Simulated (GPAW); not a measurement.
# KVF₃: crystal density minus free atoms

KVF₃ in the cubic space group Pm3̄m, with a = 4.168 Å. The map shows the electron density less that of free, spherical, neutral atoms set at the same places, in a plane through a V atom and its nearest F neighbour. It comes from a PBE density from GPAW (a 550 eV cutoff and 5 × 5 × 5 k-points). The geometry is the one relaxed with PBE. The run is spin-polarised and started ferromagnetic. Red marks more electrons than in the free atoms, blue fewer; grey discs hide the 0.65 Å about each nucleus in or near the plane. Values under −0.45 e/Å³, found near nuclei, share the last colour.

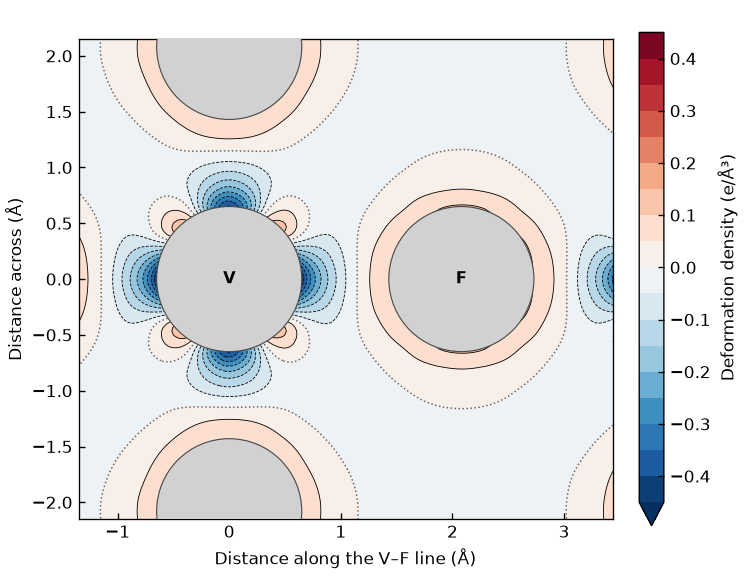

V and F are 2.08 Å apart. Halfway between them the deformation density is −0.051 e/Å³. Summed over the region nearest to each atom, the charges are F −0.10 e, V +0.03 e and K +0.28 e (positive: electrons lost). The run says nothing on whether this crystal structure is the stable one.

Unless a measurement is named, the values are calculated.

Measured cost: 12 s on 4 MPI ranks of Intel Xeon at 2.60GHz (Ice Lake), shared host (GPAW, SCF and density, PBE, spin-polarised, KVF3, 5 atoms, k-mesh 5×5×5, cutoff 550 eV).
